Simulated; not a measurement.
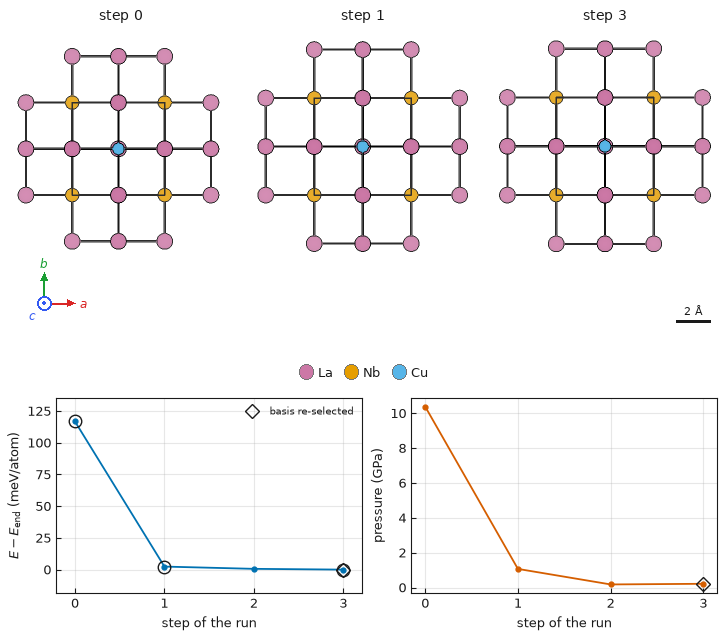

Frames of a relaxation of solid La₃Nb₃Cu (a generated structure, set up in Pm-3m) (coarse preliminary run), marked on the history of the run. The picture is a ball-and-stick view of the cell of the calculation, seen along the c axis.

Method: DFT PBE, scalar-relativistic, plane waves, PAW.

The input:
```yaml
crystal:
  lattice:
    - [5.4435013, 0.0, 0.0]
    - [0.0, 5.4435013, 0.0]
    - [0.0, 0.0, 5.4435013]
  atoms:
    - { symbol: La, position: [0.5, 0.5, 0.0] }
    - { symbol: La, position: [0.0, 0.5, 0.5] }
    - { symbol: La, position: [0.5, 0.0, 0.5] }
    - { symbol: Nb, position: [0.5, 0.0, 0.0] }
    - { symbol: Nb, position: [0.0, 0.5, 0.0] }
    - { symbol: Nb, position: [0.0, 0.0, 0.5] }
    - { symbol: Cu, position: [0.5, 0.5, 0.5] }
basis:
  ecutwfc: 420
kpoints:
  mp_grid: { grid: [4, 4, 4] }
hamiltonian:
  xc: pbe
scf:
  occupations: { method: gaussian, width: 0.1 }
  lower_state_search: "off"
output:
  forces: true
  stress: true
  eigenvalues: true
relax:
  adjacent_minimum: "off"
  f_tol: 0.04
  max_steps: 70
  cell: { stress_tol: 0.4 }
```

Command:
```bash
dft run input.yaml --threads 1 --pin off --max-ram 2560MiB --backend cpu --events-out ev --progress --plain --runs-dir out
```

> What happens along the run?

The atoms keep their places relative to the cell (all moves are under 0.005 Å). The drawn cell changes as follows: a = b = c 5.444 → 5.743 Å (+5.5 %); the volume changes by +17.4 %. Some distances before and after: La1–Nb4 2.722 → 2.871 Å, La1–Cu7 2.722 → 2.871 Å. The space group stays Pm-3m (No. 221). The energy falls by 117 meV per atom in 2 accepted moves (3 points after the start). All forces vanish by symmetry, so only the cell relaxes. Pressure: 10.38 GPa at the start and 0.21 GPa at the end. At 1 point the geometry stayed and the basis and grid were re-selected for the new cell (energy shift of 0.6 meV per atom at most each time). Energy changes below include the shifts from bases selected anew. From step 0 to 1: volume +15.3 %, energy −114 meV per atom. From step 1 to 3: volume +1.8 %, energy −2.4 meV per atom.

```
step  E − E(0), meV/atom  pressure, GPa  volume, Å³/atom                      note
   0                0.00          10.38           23.043                          
   1             -114.37           1.07           26.580                          
   2             -116.15           0.18           27.056                          
   3             -116.77           0.21           27.056  same geometry, new basis
```

Cost: the PBE cell relaxation behind this (7 atoms in its input) took 2.1 min on one thread of Intel Xeon at 2.5 GHz (Skylake/Cascade Lake), with a peak memory of 0.53 GiB. The host was shared, and the program was a development build.
